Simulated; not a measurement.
# RuC4: from a guess to a relaxed structure, part 2 of 3

Aim: relax a trial structure of RuC4 and see where it ends.

DFT PBE, scalar-relativistic, plane waves, PAW.

## Step 3: A loose first relaxation

Input file input.yaml:

```yaml
crystal:
  lattice:
    - [-2.62262769, 2.62262769, 2.62262769]
    - [2.62262769, -2.62262769, 2.62262769]
    - [2.62262769, 2.62262769, -2.62262769]
  atoms:
    - { symbol: Ru, position: [0.0, 0.0, 0.0] }
    - { symbol: C, position: [0.5, 0.5, 0.5] }
    - { symbol: C, position: [0.0, 0.0, 0.5] }
    - { symbol: C, position: [0.0, 0.5, 0.0] }
    - { symbol: C, position: [0.5, 0.0, 0.0] }
basis:
  ecutwfc: 420
kpoints:
  mp_grid: { grid: [6, 6, 6] }
hamiltonian:
  xc: pbe
scf:
  occupations: { method: gaussian, width: 0.1 }
  lower_state_search: "off"
output:
  forces: true
  stress: true
  eigenvalues: true
relax:
  adjacent_minimum: "off"
  f_tol: 0.04
  max_steps: 70
  cell: { stress_tol: 0.4 }
```

Launch:

```sh
$ dft run input.yaml --threads 1 --pin off --max-ram 2560MiB --backend cpu --events-out ev --progress --plain --runs-dir out
```

What it wrote:

```text
Warning: RAYON_NUM_THREADS=1 ignored (pool sized by the plan → 1); use --threads N
Engine: dft, x86_64-unknown-linux-gnu
Pseudopotentials: kind: paw
Pseudopotential: Ru, paw, valence charge 16, recommended cutoff 420 eV (normal), Ru.paw
Pseudopotential: C, paw, valence charge 4, recommended cutoff 420 eV (normal), C.paw
Functional definition: PBE
  parameter kappa = 0.804
  parameter beta = 0.06672455060314922
  exchange = pbe_x(kappa = kappa, mu = beta*pi^2/3)
  correlation = pbe_c(beta = beta)
Crystal: 5 atoms, lattice volume = 72.156 Å³
Basis set: ecut = 420 eV, 1433 PW (Γ), exchange–correlation on 64×64×64 points (8 copies of the dense FFT grid, shifted against one another)
Bands: 21, of which v1, the nominal top of the filled ones, is band 16 counted from 1 (15 counted from 0)
Symmetry: 48 space group operations
Space group: Im-3m (ITA 229), of the structure as read, at distance tolerance 4.2e-5 Å
k-points: 16 of 216
Non-local potential: Ru, projectors of the file, l = 0: 3, l = 1: 2, l = 2: 2, l = 3: 1
Non-local potential: C, projectors of the file, l = 0: 2, l = 1: 2, l = 2: 1
PAW form: soft (Blöchl's): semilocal exchange-correlation on the pseudo side does not see the compensation charge
PAW one-centre angular grid: Ru, 590 points (default); XC on 64 Gauss nodes
PAW one-centre angular grid: C, 110 points (default); XC on 64 Gauss nodes
Initial density: superposition of atomic densities (neutral atoms: chi_scale 0, normalization atom), corrected by the library's trained network
Initial wavefunctions: pseudopotential atomic-orbital guess
Functional: x = pbe(κ = 0.804, μ = 0.2195149727645171), c = pbe(β = 0.06672455060314922)
SCF iter   1: F=—  HF=-6864.682274 eV  |F-HF|=—  |Δ(HF+E_count)|=         —  Δρ=1.49e-2  dr2=2.57e-1  ethr=1.77e-3  ⟨swp⟩=4.4  Hψ=1326  notcnv=0
preconditioner: auto → LDOS  [metal: Δε(μ)=0.038 eV  Ē_g=6.092 eV  σ=0.100 eV  W_gap=0.21  n_scr=12 (ndim 8)  ℏωp=21.4 eV  f_vac=0.013  D(μ)=3.90/eV (n_scr^D=42)  β→1.0]
SCF iter   2: F=—  HF=-6864.666729 eV  |F-HF|=—  |Δ(HF+E_count)|=   1.55e-2  Δρ=6.15e-3  dr2=2.17e-2  ethr=8.04e-4  ⟨swp⟩=1.8  Hψ=510  notcnv=0  defer=1
preconditioner: auto → Kerker (q_TF=auto, 2.383 Å⁻¹)  [metal: Δε(μ)=0.045 eV  Ē_g=6.093 eV  σ=0.100 eV  W_gap=0.25  n_scr=12 (ndim 8)  ℏωp=21.4 eV  f_vac=0.008  D(μ)=5.89/eV (n_scr^D=78)  β→0.5]
SCF iter   3: F=—  HF=-6864.666890 eV  |F-HF|=—  |Δ(HF+E_count)|=   1.60e-4  Δρ=1.35e-3  dr2=7.62e-4  ethr=6.80e-5  ⟨swp⟩=1.9  Hψ=470  notcnv=0  defer=1
SCF iter   4: F=—  HF=-6864.667394 eV  |F-HF|=—  |Δ(HF+E_count)|=   5.04e-4  Δρ=3.49e-4  dr2=9.36e-5  ethr=2.38e-6  ⟨swp⟩=2.5  Hψ=564  notcnv=0  defer=1
SCF iter   5: F=—  HF=-6864.667463 eV  |F-HF|=—  |Δ(HF+E_count)|=   6.91e-5  Δρ=1.65e-4  dr2=2.54e-5  ethr=2.93e-7  ⟨swp⟩=2.0  Hψ=488  notcnv=0  defer=1
SCF iter   6: F=—  HF=-6864.667463 eV  |F-HF|=—  |Δ(HF+E_count)|=   7.83e-8  Δρ=2.81e-5  dr2=6.89e-7  ethr=7.95e-8  ⟨swp⟩=1.1  Hψ=332  notcnv=0  defer=1
SCF iter   7: F=-6864.667464 eV  HF=-6864.667464 eV  |F-HF|=7.52e-9  |Δ(HF+E_count)|=   1.68e-7  Δρ=3.24e-6  dr2=1.04e-8  ethr=3.13e-10  ⟨swp⟩=5.1  Hψ=1235  notcnv=0
SCF 1 converged in 7 iterations: F = -6864.667464 eV  dr2 = 1.04e-8
relax step   1: F+E_penalty+E_count = -6864.66746354 eV  Δ(F+E_penalty+E_count) = +0.000e0 eV  max|allowed force component| = 3.182e-30 eV/Å  Δτ_max = 0.0000 Å  P = -32.466 GPa  Ω = 72.156 Å³  (7 SCF iters, dr2 threshold 1.00e-7 eV, accepted)
Crystal: 5 atoms, lattice volume = 62.109 Å³
Basis set: ecut = 420 eV, 1205 PW (Γ), exchange–correlation on 64×64×64 points (8 copies of the dense FFT grid, shifted against one another)
Initial density: handed on by an earlier stage of this run
Initial wavefunctions: those handed on with the density
SCF iter   1: F=—  HF=-6866.672201 eV  |F-HF|=—  |Δ(HF+E_count)|=         —  Δρ=3.57e-2  dr2=1.17e0  ethr=3.10e-3  ⟨swp⟩=7.6  Hψ=1687  notcnv=0
preconditioner: auto → Kerker (q_TF=auto, 2.443 Å⁻¹)  [metal: Δε(μ)=0.061 eV  Ē_g=6.835 eV  σ=0.100 eV  W_gap=0.33  n_scr=12 (ndim 8)  ℏωp=23.1 eV  f_vac=0.000  D(μ)=2.52/eV (n_scr^D=18)]
SCF iter   2: F=—  HF=-6866.553763 eV  |F-HF|=—  |Δ(HF+E_count)|=   1.18e-1  Δρ=1.24e-2  dr2=1.30e-1  ethr=3.10e-3  ⟨swp⟩=1.9  Hψ=505  notcnv=0  defer=2
SCF iter   3: F=—  HF=-6866.539030 eV  |F-HF|=—  |Δ(HF+E_count)|=   1.47e-2  Δρ=2.74e-3  dr2=2.33e-3  ethr=4.07e-4  ⟨swp⟩=1.9  Hψ=389  notcnv=0  defer=6
SCF iter   4: F=—  HF=-6866.539251 eV  |F-HF|=—  |Δ(HF+E_count)|=   2.21e-4  Δρ=8.00e-4  dr2=4.71e-4  ethr=7.30e-6  ⟨swp⟩=2.3  Hψ=592  notcnv=0  defer=6
SCF iter   5: F=—  HF=-6866.539355 eV  |F-HF|=—  |Δ(HF+E_count)|=   1.04e-4  Δρ=6.01e-4  dr2=3.13e-4  ethr=1.47e-6  ⟨swp⟩=2.8  Hψ=573  notcnv=0  defer=7
SCF iter   6: F=—  HF=-6866.539339 eV  |F-HF|=—  |Δ(HF+E_count)|=   1.63e-5  Δρ=2.24e-4  dr2=4.54e-5  ethr=9.79e-7  ⟨swp⟩=1.0  Hψ=330  notcnv=0  defer=7
SCF iter   7: F=—  HF=-6866.539337 eV  |F-HF|=—  |Δ(HF+E_count)|=   1.36e-6  Δρ=4.78e-5  dr2=2.21e-6  ethr=1.42e-7  ⟨swp⟩=1.2  Hψ=340  notcnv=0  defer=7
SCF iter   8: F=-6866.539337 eV  HF=-6866.539337 eV  |F-HF|=4.91e-11  |Δ(HF+E_count)|=   1.95e-8  Δρ=2.32e-6  dr2=3.75e-9  ethr=1.56e-9  ⟨swp⟩=6.4  Hψ=1467  notcnv=0
the search or the solves at the SCF's close seem to have found levels that the self-consistency loop had missed (the run counts 1). By its estimate they hold under 1e-12 electrons; where the run keeps them, the occupations were computed again with them
SCF 2 converged in 8 iterations: F = -6866.539337 eV  dr2 = 3.75e-9
relax step   2: F+E_penalty+E_count = -6866.53933729 eV  Δ(F+E_penalty+E_count) = -1.872e0 eV  max|allowed force component| = 4.234e-30 eV/Å  Δτ_max = 0.0000 Å  P = -24.917 GPa  Ω = 62.109 Å³  energy of the carried Pulay correction = +1.551e-2 eV  (8 SCF iters, dr2 threshold 5.00e-7 eV, accepted)
Crystal: 5 atoms, lattice volume = 53.041 Å³
Basis set: ecut = 420 eV, 1055 PW (Γ), exchange–correlation on 64×64×64 points (8 copies of the dense FFT grid, shifted against one another)
iter 1 solved again at ethr=3.06e-3 eV; its pass at ethr=3.10e-3 eV (dr2=9.81e-1 eV) is discarded
SCF iter   1: F=—  HF=-6867.623893 eV  |F-HF|=—  |Δ(HF+E_count)|=         —  Δρ=3.63e-2  dr2=9.88e-1  ethr=3.06e-3  ⟨swp⟩=1.0  Hψ=2145  notcnv=0
preconditioner: auto → Kerker (q_TF=auto, 2.508 Å⁻¹)  [metal: Δε(μ)=0.098 eV  Ē_g=7.713 eV  σ=0.100 eV  W_gap=0.47  n_scr=12 (ndim 8)  ℏωp=25.0 eV  f_vac=0.000  D(μ)=3.96/eV (n_scr^D=42)]
SCF iter   2: F=—  HF=-6867.517330 eV  |F-HF|=—  |Δ(HF+E_count)|=   1.07e-1  Δρ=1.28e-2  dr2=1.13e-1  ethr=3.06e-3  ⟨swp⟩=2.0  Hψ=386  notcnv=0
SCF iter   3: F=—  HF=-6867.500644 eV  |F-HF|=—  |Δ(HF+E_count)|=   1.67e-2  Δρ=3.38e-3  dr2=3.46e-3  ethr=3.55e-4  ⟨swp⟩=1.3  Hψ=355  notcnv=0
SCF iter   4: F=—  HF=-6867.500676 eV  |F-HF|=—  |Δ(HF+E_count)|=   3.27e-5  Δρ=5.33e-4  dr2=1.33e-4  ethr=1.08e-5  ⟨swp⟩=3.0  Hψ=642  notcnv=0  defer=2
SCF iter   5: F=—  HF=-6867.500764 eV  |F-HF|=—  |Δ(HF+E_count)|=   8.76e-5  Δρ=1.79e-4  dr2=1.96e-5  ethr=4.17e-7  ⟨swp⟩=2.1  Hψ=489  notcnv=0  defer=2
SCF iter   6: F=—  HF=-6867.500778 eV  |F-HF|=—  |Δ(HF+E_count)|=   1.44e-5  Δρ=4.49e-5  dr2=1.43e-6  ethr=6.13e-8  ⟨swp⟩=2.0  Hψ=520  notcnv=0  defer=2
SCF iter   7: F=-6867.500779 eV  HF=-6867.500779 eV  |F-HF|=5.55e-9  |Δ(HF+E_count)|=   4.71e-7  Δρ=5.43e-6  dr2=6.94e-9  ethr=1.56e-9  ⟨swp⟩=5.8  Hψ=1514  notcnv=0
SCF 3 converged in 7 iterations: F = -6867.500779 eV  dr2 = 6.94e-9
relax step   3: F+E_penalty+E_count = -6867.50077884 eV  Δ(F+E_penalty+E_count) = -9.614e-1 eV  max|allowed force component| = 4.102e-30 eV/Å  Δτ_max = 0.0000 Å  P = -5.696 GPa  Ω = 53.041 Å³  energy of the carried Pulay correction = +3.165e-2 eV  (7 SCF iters, dr2 threshold 5.00e-7 eV, accepted)
Crystal: 5 atoms, lattice volume = 50.845 Å³
Basis set: ecut = 420 eV, 959 PW (Γ), exchange–correlation on 64×64×64 points (8 copies of the dense FFT grid, shifted against one another)
iter 1 solved again at ethr=2.43e-4 eV; its pass at ethr=3.10e-3 eV (dr2=7.78e-2 eV) is discarded
SCF iter   1: F=—  HF=-6867.542490 eV  |F-HF|=—  |Δ(HF+E_count)|=         —  Δρ=1.03e-2  dr2=7.86e-2  ethr=2.43e-4  ⟨swp⟩=1.0  Hψ=2051  notcnv=0
preconditioner: auto → Kerker (q_TF=auto, 2.526 Å⁻¹)  [metal: Δε(μ)=0.042 eV  Ē_g=7.983 eV  σ=0.100 eV  W_gap=0.24  n_scr=12 (ndim 8)  ℏωp=25.5 eV  f_vac=0.000  D(μ)=5.25/eV (n_scr^D=78)]
SCF iter   2: F=—  HF=-6867.534463 eV  |F-HF|=—  |Δ(HF+E_count)|=   8.03e-3  Δρ=3.94e-3  dr2=1.12e-2  ethr=2.43e-4  ⟨swp⟩=1.0  Hψ=336  notcnv=0
SCF iter   3: F=—  HF=-6867.532900 eV  |F-HF|=—  |Δ(HF+E_count)|=   1.56e-3  Δρ=9.88e-4  dr2=4.29e-4  ethr=3.49e-5  ⟨swp⟩=1.2  Hψ=346  notcnv=0
SCF iter   4: F=—  HF=-6867.532902 eV  |F-HF|=—  |Δ(HF+E_count)|=   1.88e-6  Δρ=1.98e-4  dr2=2.08e-5  ethr=1.34e-6  ⟨swp⟩=2.8  Hψ=609  notcnv=0
SCF iter   5: F=—  HF=-6867.532910 eV  |F-HF|=—  |Δ(HF+E_count)|=   8.12e-6  Δρ=6.24e-5  dr2=2.26e-6  ethr=6.51e-8  ⟨swp⟩=2.0  Hψ=484  notcnv=0
SCF iter   6: F=-6867.532912 eV  HF=-6867.532912 eV  |F-HF|=4.74e-8  |Δ(HF+E_count)|=   1.28e-6  Δρ=1.34e-5  dr2=1.24e-7  ethr=1.56e-9  ⟨swp⟩=5.4  Hψ=1474  notcnv=0
SCF 4 converged in 6 iterations: F = -6867.532912 eV  dr2 = 1.24e-7
relax step   4: F+E_penalty+E_count = -6867.53291163 eV  Δ(F+E_penalty+E_count) = -3.213e-2 eV  max|allowed force component| = 3.476e-29 eV/Å  Δτ_max = 0.0000 Å  P = +1.900 GPa  Ω = 50.845 Å³  energy of the carried Pulay correction = +3.592e-2 eV  (6 SCF iters, dr2 threshold 5.00e-7 eV, accepted)
Crystal: 5 atoms, lattice volume = 51.354 Å³
iter 1 solved again at ethr=1.44e-5 eV; its pass at ethr=3.10e-3 eV (dr2=4.59e-3 eV) is discarded
SCF iter   1: F=—  HF=-6867.535422 eV  |F-HF|=—  |Δ(HF+E_count)|=         —  Δρ=2.43e-3  dr2=4.43e-3  ethr=1.44e-5  ⟨swp⟩=2.1  Hψ=1758  notcnv=0
preconditioner: auto → Kerker (q_TF=auto, 2.521 Å⁻¹)  [metal: Δε(μ)=0.087 eV  Ē_g=7.926 eV  σ=0.100 eV  W_gap=0.40  n_scr=12 (ndim 8)  ℏωp=25.4 eV  f_vac=0.000  D(μ)=5.57/eV (n_scr^D=78)]
SCF iter   2: F=—  HF=-6867.534970 eV  |F-HF|=—  |Δ(HF+E_count)|=   4.52e-4  Δρ=9.58e-4  dr2=6.78e-4  ethr=1.38e-5  ⟨swp⟩=1.0  Hψ=336  notcnv=0
SCF iter   3: F=—  HF=-6867.534877 eV  |F-HF|=—  |Δ(HF+E_count)|=   9.25e-5  Δρ=2.17e-4  dr2=1.80e-5  ethr=2.12e-6  ⟨swp⟩=1.2  Hψ=342  notcnv=0
SCF iter   4: F=—  HF=-6867.534878 eV  |F-HF|=—  |Δ(HF+E_count)|=   4.57e-8  Δρ=3.56e-5  dr2=5.04e-7  ethr=5.63e-8  ⟨swp⟩=2.9  Hψ=591  notcnv=0
iter 5 did not close the SCF: its close was put off for the readings that it lacked (scf_convergence_deferred on its scf_iter line)
SCF iter   5: F=-6867.534878 eV  HF=-6867.534878 eV  |F-HF|=4.26e-8  |Δ(HF+E_count)|=   5.41e-7  Δρ=9.94e-6  dr2=5.08e-8  ethr=1.57e-9  ⟨swp⟩=2.1  Hψ=521  notcnv=0
SCF iter   6: F=-6867.534878 eV  HF=-6867.534878 eV  |F-HF|=5.86e-10  |Δ(HF+E_count)|=   5.33e-8  Δρ=3.04e-6  dr2=5.78e-9  ethr=1.59e-10  ⟨swp⟩=1.9  Hψ=995  notcnv=0
SCF 5 converged in 6 iterations: F = -6867.534878 eV  dr2 = 5.78e-9
relax step   5: F+E_penalty+E_count = -6867.53487811 eV  Δ(F+E_penalty+E_count) = -1.966e-3 eV  max|allowed force component| = 5.022e-30 eV/Å  Δτ_max = 0.0000 Å  P = -0.013 GPa  Ω = 51.354 Å³  energy of the carried Pulay correction = +3.492e-2 eV  (6 SCF iters, dr2 threshold 5.00e-7 eV, accepted)
Basis set: ecut = 420 eV, 959 PW (Γ), exchange–correlation on 60×60×60 points (8 copies of the dense FFT grid, shifted against one another)
Initial wavefunctions: pseudopotential atomic-orbital guess (no wavefunctions were taken with the density)
iter 1 solved again at ethr=3.08e-7 eV; its pass at ethr=3.10e-3 eV (dr2=9.86e-5 eV) is discarded
SCF iter   1: F=—  HF=-6867.520741 eV  |F-HF|=—  |Δ(HF+E_count)|=         —  Δρ=8.84e-4  dr2=6.49e-5  ethr=3.08e-7  ⟨swp⟩=3.0  Hψ=2278  notcnv=0
preconditioner: auto → Kerker (q_TF=auto, 2.521 Å⁻¹)  [metal: Δε(μ)=0.092 eV  Ē_g=7.924 eV  σ=0.100 eV  W_gap=0.43  n_scr=12 (ndim 8)  ℏωp=25.4 eV  f_vac=0.000  D(μ)=5.53/eV (n_scr^D=78)]
SCF iter   2: F=—  HF=-6867.520809 eV  |F-HF|=—  |Δ(HF+E_count)|=   6.77e-5  Δρ=4.59e-4  dr2=1.39e-5  ethr=2.03e-7  ⟨swp⟩=2.0  Hψ=571  notcnv=0
SCF iter   3: F=—  HF=-6867.520832 eV  |F-HF|=—  |Δ(HF+E_count)|=   2.38e-5  Δρ=5.48e-5  dr2=2.28e-7  ethr=4.35e-8  ⟨swp⟩=2.3  Hψ=544  notcnv=0
SCF iter   4: F=—  HF=-6867.520836 eV  |F-HF|=—  |Δ(HF+E_count)|=   3.79e-6  Δρ=3.60e-6  dr2=2.62e-9  ethr=7.13e-10  ⟨swp⟩=2.1  Hψ=529  notcnv=0
iter 5 did not close the SCF: its close was put off for the readings that it lacked (scf_convergence_deferred on its scf_iter line)
SCF iter   5: F=-6867.520836 eV  HF=-6867.520836 eV  |F-HF|=3.64e-11  |Δ(HF+E_count)|=  7.56e-10  Δρ=4.86e-7  dr2=7.72e-11  ethr=8.20e-12  ⟨swp⟩=2.0  Hψ=581  notcnv=0
SCF iter   6: F=-6867.520836 eV  HF=-6867.520836 eV  |F-HF|=3.64e-12  |Δ(HF+E_count)|=  1.46e-11  Δρ=8.20e-8  dr2=3.76e-12  ethr=1.00e-12  ⟨swp⟩=2.0  Hψ=977  notcnv=0
SCF 6 converged in 6 iterations: F = -6867.520836 eV  dr2 = 3.76e-12
relax step   6: F+E_penalty+E_count = -6867.52083618 eV  Δ(F+E_penalty+E_count) = +1.404e-2 eV  max|allowed force component| = 8.677e-31 eV/Å  Δτ_max = 0.0000 Å  P = -0.267 GPa  Ω = 51.354 Å³  stress off target by 2.67e-1 GPa  SCF on the basis re-selected at this cell (its energy is not comparable with the rows above)  (6 SCF iters)
basis re-selected at this cell: Δ(F+E_penalty+E_count) = +1.404e-2 eV, ΔP = -0.253 GPa vs the last step (what re-selecting the basis moved, of the pressure what is left beyond the Pulay correction that the steps carried, after the strain that the cell walked since its last selection, with what the two solves' SCF thresholds leave and, on support functions, any second-order correction that the steps lacked; it is no measure of the basis error at this ecutwfc). The dense FFT grid was sized anew with the basis: this SCF ran on 30×30×30 points, the steps before it on 32×32×32, so part of this shift can come from that change (see relax.cell in the input reference). This SCF's stress stands 2.67e-1 GPa from its target on what of the cell is left free (relax.cell.stress_tol is 4.00e-1 GPa) and its largest allowed force component is 8.68e-31 eV/Å (relax.f_tol is 4.00e-2 eV/Å): within both
SCF converged after 6 iterations
Free energy (F): -6867.520836 eV
Harris-Foulkes:  -6867.520836 eV  (|F-HF|=3.64e-12)
Internal energy: -6867.493170 eV  (E = F + TS)
E sigma→0 (E₀):  -6867.507003 eV
Entropy (-TS):   -0.027666 eV (-5.533 meV/atom)
Fermi energy:    11.223726 eV
--- Per-component energies (eV) ---
  E_band       = -208.874894
  E_kinetic    = 832.597867
  E_local      = -2453.244208  (includes V_loc(G=0)·N_el)
  E_nonlocal   = 451.467584
  E_hartree    = 832.198606
  E_xc         = -373.937837
  E_vxc        = -465.727112  (∫ρ·V_xc dr)
  E_paw        = -3850.302778  (= ΣΔE_a)
  E_vpaw       = -238.365940  (= ΣTr[D̂ρ^β])
  E_aug_tail   = -0.000198  (compensation charges beyond the density's cutoff)
  E_ewald      = -2306.272206
  E_smearing   = -0.027666  (= −TS)
  E_closure    = 0.000000  (closes the sum)
  Σ components = -6867.520836   (vs F -6867.520836, Δ=0.00e0)
--- Forces (eV/Å), atoms counted from 1 ---
  atom   1  Ru     0.00000000    -0.00000000     0.00000000
  atom   2  C      0.00000000    -0.00000000     0.00000000
  atom   3  C      0.00000000     0.00000000    -0.00000000
  atom   4  C      0.00000000    -0.00000000     0.00000000
  atom   5  C      0.00000000     0.00000000     0.00000000
  max |Σ_I F_I| component: 5.85e-30 eV/Å
--- Stress (GPa, compression-positive) ---
       -0.266504      -0.000000      -0.000000
        0.000000      -0.266504      -0.000000
       -0.000000       0.000000      -0.266504
  P = ⅓ Tr σ = -0.2665 GPa (-2.665 kbar)
--- Band table (eV; the first three rows and the last of 16) ---
  k-point 0: bands = ["-63.4296", "-33.4702", "-33.4702", "-33.4702", "-3.7122", "1.1750", "1.1750", "1.1750", "7.4096", "7.4096", "7.4096", "7.6325", "7.6325", "7.6325", "7.7152", "7.7152", "12.6295", "12.6295", "12.6295", "14.0458", "14.0458"]
  k-point 1: bands = ["-63.4296", "-33.4712", "-33.4704", "-33.4700", "-3.3884", "0.9437", "0.9685", "1.4133", "6.3012", "6.6139", "6.8016", "6.9326", "7.3606", "8.3112", "8.6148", "9.1833", "11.9837", "12.5722", "12.6089", "13.6959", "14.1995"]
  k-point 2: bands = ["-63.4297", "-33.4732", "-33.4708", "-33.4696", "-2.4916", "0.2243", "0.6168", "2.0760", "4.6919", "5.4242", "6.1328", "6.5763", "7.1502", "9.4912", "10.0027", "10.4117", "11.8911", "11.9822", "12.5388", "13.1603", "14.3977"]
  k-point 15: bands = ["-63.4298", "-33.4720", "-33.4720", "-33.4720", "0.4660", "0.4660", "0.4660", "3.3407", "3.3407", "3.7972", "4.0428", "4.0428", "4.0428", "6.6752", "11.4635", "11.4635", "12.8165", "12.8165", "12.8165", "15.7570", "15.7570"]
--- Relaxed structure (5 steps of the walk, 5 accepted, 1 SCFs on fresh bases) ---
  F+E_penalty+E_count = -6867.52083618 eV   max|allowed force component| = 8.677e-31 eV/Å   (the final SCF, on the basis selected at the relaxed cell)
  cell:  # Å, volume = 51.3542 Å³
    - [-2.3415603095747484, 2.3415603095747484, 2.3415603095747484]
    - [2.3415603095747484, -2.3415603095747484, 2.3415603095747484]
    - [2.3415603095747484, 2.3415603095747484, -2.3415603095747484]
  atoms:
    - { symbol: Ru, position: [-5.1251598240398484e-36, 9.454772451511519e-35, 1.0166175233057344e-34] }
    - { symbol: C, position: [0.5, 0.5, 0.5] }
    - { symbol: C, position: [0.0, 0.0, 0.5] }
    - { symbol: C, position: [0.0, 0.5, 0.0] }
    - { symbol: C, position: [0.5, 0.0, 0.0] }
```

Wall time 22 s (1 thread of Intel Xeon at 2.50GHz (Skylake/Cascade Lake), shared host); peak memory 0.36 GiB.

The steps of the relaxation:

```csv
step,energy from step 1 (eV/cell),largest force component (eV/Å),pressure (GPa),volume (Å³)
1,0.0000,0.0000,-32.47,72.16
2,-1.8719,0.0000,-24.92,62.11
3,-2.8333,0.0000,-5.70,53.04
4,-2.8654,0.0000,1.90,50.84
5,-2.8674,0.0000,-0.01,51.35
6,-2.8534,0.0000,-0.27,51.35
```

Step 1 is the start. Step 6 repeats the geometry before it on a plane-wave basis chosen anew for that cell, so its energy need not be comparable with the rows above.

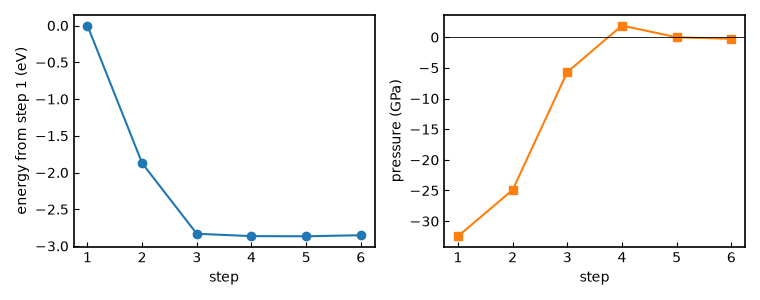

Energy and pressure along the relaxation.

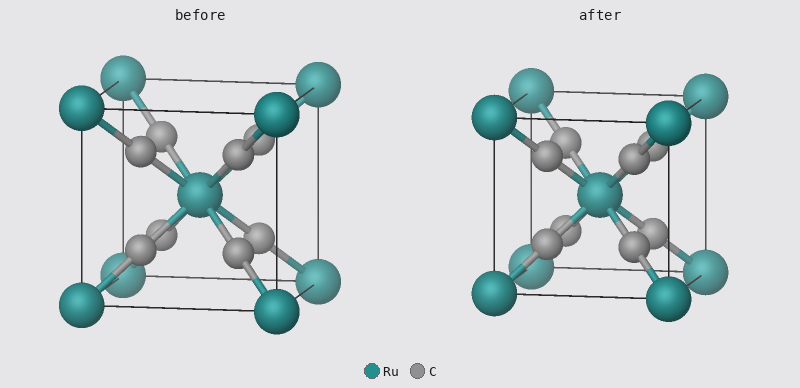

Before and after, at one scale.

Lengths and angles in the start's conventional setting:

|  | before | after | change |
| --- | --- | --- | --- |
| a (Å) | 5.245 | 4.683 | -10.7 % |
| b (Å) | 5.245 | 4.683 | -10.7 % |
| c (Å) | 5.245 | 4.683 | -10.7 % |
| volume (Å³/atom) | 14.43 | 10.27 | -28.8 % |
| shortest distance (Å) | 2.271 | 2.028 | -10.7 % |
| space group (0.01 Å) | Im-3m | Im-3m | same |

The run keeps the 48 symmetry operations of the start, so it could not have lowered the symmetry.

(Continued in part 3 of 3.)
